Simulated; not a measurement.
# Band structure of honeycomb GaAs monolayer

Honeycomb GaAs monolayer, a = 4.024 Å in the plane. The bands below were calculated with the PBE functional (a plane-wave cutoff of 420 eV and 12 × 12 × 1 k-points). Zero is the top of the valence band.

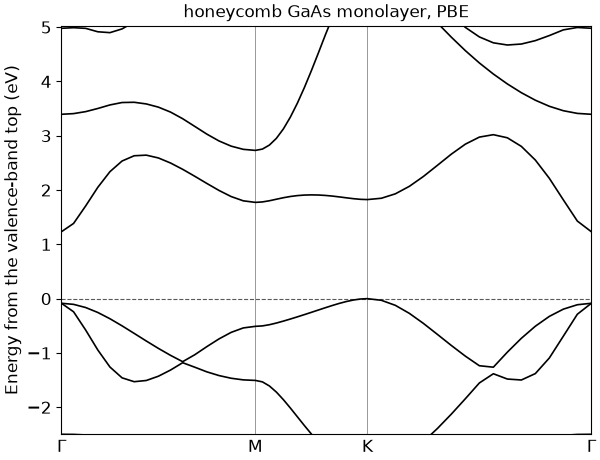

## Questions

1. Where on the path does the valence band peak?
2. Where does the lowest empty state lie?
3. Is the gap on this path direct, and how large is it?

## Answers

1. At K.
2. At Γ.
3. Indirect, 1.23 eV; the smallest vertical gap is 1.32 eV.

PBE as a rule gives too small a gap, so the measured one is probably larger. Spin–orbit coupling isn't included.

The run (SCF, bands and DOS, PBE-D3(BJ), GaAs, 2 atoms, k-mesh 12×12×1, cutoff 420 eV) took 7.4 s on 2 threads of Arm Neoverse V2, shared host.
